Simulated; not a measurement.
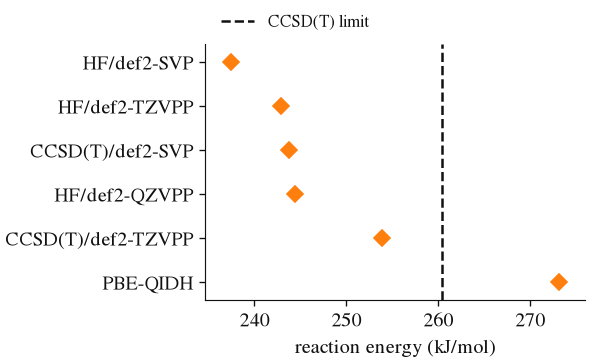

Electronic reaction energy of BSiNH₅F₃ (F[B-](F)(F)[NH2+][SiH3]) → BNH₃F₃ ([NH3+][B-](F)(F)F) + SiH₂ ([SiH2]) [singlet] (SMILES in brackets) at several levels (functionals in def2-TZVPP unless a basis is named), isolated molecules at PBE0-D4 triple-zeta geometries, minima by their frequencies, no zero-point or thermal terms. The line is frozen-core CCSD(T) at the basis limit (MP2 extrapolated from triple and quadruple zeta, plus CCSD(T) less MP2 in a smaller set). PBE-QIDH holds a correlation term that converges slowly with the basis, so part of the distance to the limit is basis error. No dispersion term is added to PBE-QIDH. The distance of HF/def2-SVP, CCSD(T)/def2-SVP and CCSD(T)/def2-TZVPP to the limit includes basis error. The limit lies 6.6 kJ/mol from CCSD(T)/def2-TZVPP, so the line itself is uncertain by a part of that.

What do zero-point energy and temperature add?

Answer. Zero-point change −8.2 kJ/mol; at 298.15 K and 1 bar the CCSD(T) limit plus thermal terms gives an enthalpy of reaction of 257.1 and a free energy of 212.7 kJ/mol (harmonic PBE0-D4 modes, ideal gas).

What range do the values span, the line included?

Answer. From 237.5 kJ/mol (HF/def2-SVP) to 273.2 kJ/mol (PBE-QIDH).
